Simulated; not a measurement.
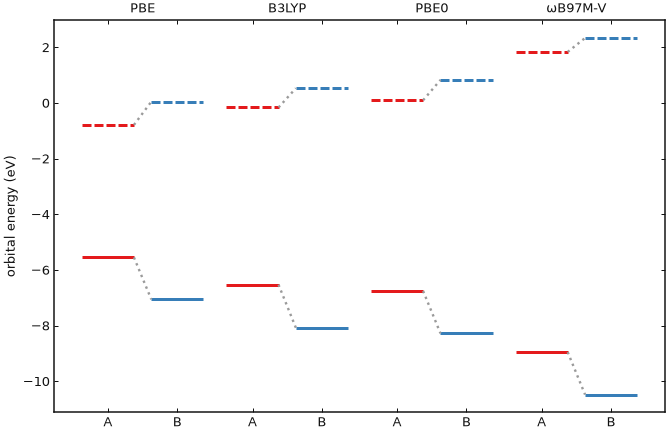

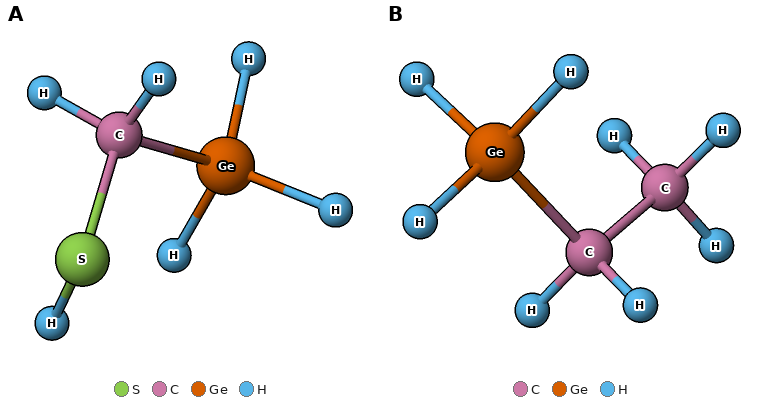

One change: A, CH₆GeS (SMILES S[CH2][GeH3]), becomes B, C₂H₈Ge (SMILES C[CH2][GeH3]). SH on C is replaced by CH₃. HOMO (solid) and LUMO (dashed) computed in def2-TZVPP at PBE0-D4/def2-TZVP geometries, both minima by their frequencies, gas phase. Empty levels above zero depend strongly on the basis.

Question: What does the change do to HOMO and LUMO?

Answer: PBE: the HOMO falls by 1.51 eV, the LUMO rises by 0.83 eV, and the separation goes from 4.76 to 7.10 eV. B3LYP: the HOMO falls by 1.55 eV, the LUMO rises by 0.69 eV, and the separation goes from 6.37 to 8.61 eV. PBE0: the HOMO falls by 1.52 eV, the LUMO rises by 0.73 eV, and the separation goes from 6.85 to 9.11 eV. ωB97M-V: the HOMO falls by 1.53 eV, the LUMO rises by 0.50 eV, and the separation goes from 10.79 to 12.81 eV.

Question: Do the functionals agree on the effect?

Answer: They agree on the direction for both levels; the HOMO shift lies between −1.55 and −1.51 eV and the LUMO shift between 0.50 and 0.83 eV, while the separations themselves differ by up to 6.0 eV between functionals.
